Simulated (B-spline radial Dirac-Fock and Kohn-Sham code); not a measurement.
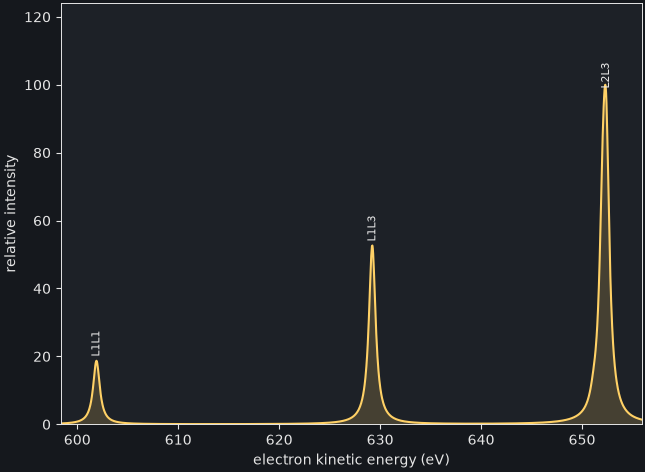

**Figure.** Auger groups that fill a K (1s) hole, broadened by 0.80 eV full width. Kinetic energies count from the vacuum level; very weak lines are left out. It refers to the ion F⁻, configuration [Ne], inside a Watson sphere of charge +1 and radius 1.596 Å that stands in for a crystal. Method: independent-particle Coulomb rates on relativistic LDA orbitals, configuration-average energies from Dirac–Fock (computed with a radial B-spline solver).

The strongest group is K-L2L3 at 652.4 eV (39 % of the non-radiative width), followed by K-L3L3 at 652.0 eV (22 %), K-L1L3 at 629.2 eV (19 %), K-L1L1 at 601.9 eV (9.9 %). The lines shown span 601.9 eV to 652.4 eV.
